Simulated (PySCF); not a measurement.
## Run report: Be³⁺, atomic calculation

System: Be³⁺, configuration 1s1, multiplicity 2.
Method: unrestricted HF, STO-3G, non-relativistic, point nucleus (PySCF).

## Outcome

| quantity | value |
| --- | --- |
| outcome | converged |
| total energy | −7.869213 hartree |
| kinetic energy | 6.759738 hartree |
| −E/T (1 by the virial theorem at the basis-set limit) | 1.1641 |
| ⟨S²⟩ | 0.750 |
| SCF iterations | 1 |
| hardware | 1 thread of Arm Neoverse V2, 23 GiB of memory available, shared host |

## What is odd here

One thing in this input was made odd on purpose: minimal basis. The program ran to the end. Its numbers are those of this setting; this run alone doesn't show how far the oddity moves them.

## Input
```python
from pyscf import gto, scf, dft, mp, cc
import basis_set_exchange as bse
mol = gto.M(atom="Be 0 0 0", charge=3, spin=1, symmetry="D2h",
            basis=gto.basis.parse(bse.get_basis("STO-3G", elements=["Be"], fmt="nwchem", header=False)))
mf = scf.UHF(mol)
mf.irrep_nelec = {'Ag': (1, 0)}
mf.kernel()
```

The script is an equivalent of what the driver set up; the driver started from orbitals of its own, so the log can be shorter than this script's would be, and it computed the properties (radii, ⟨L²⟩, response) afterwards. It held the occupations shell by shell, which the script's counts by irreducible representation don't always enforce.

Launched within a batch (the task file carries these settings):
```bash
OMP_NUM_THREADS=1 python <driver script> TASK.json OUT
```

## Log (extracts)
```
damping factor = 0
level_shift factor = 0
DIIS = <class 'pyscf.scf.diis.CDIIS'>
diis_start_cycle = 1
diis_space = 10
diis_damp = 0
SCF conv_tol = 1e-09
SCF conv_tol_grad = None
number electrons alpha = 1  beta = 0
cycle= 1 E= -7.86921296220411  delta_E= -2.66e-15  |g|= 2.49e-16  |ddm|= 5.47e-16
converged SCF energy = -7.86921296220411  <S^2> = 0.75  2S+1 = 2
```

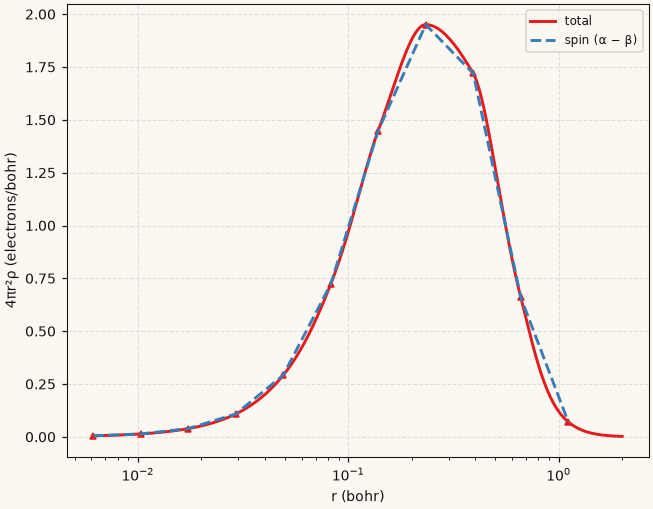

*Spherically averaged radial density 4πr²ρ of the mean field and its spin part; markers are the stored points, which are sparse, and the line is a monotone interpolation between them.*

The largest stored value is 1.95 electrons/bohr at r = 0.23 bohr. Root-mean-square radii of the shells: 1s 0.467 bohr.

The PySCF run behind this took 0.02 s (wall time) on one thread of Arm Neoverse V2. The machine was shared, so the time is rough. Work shared with other runs, such as the integrals, isn't counted.
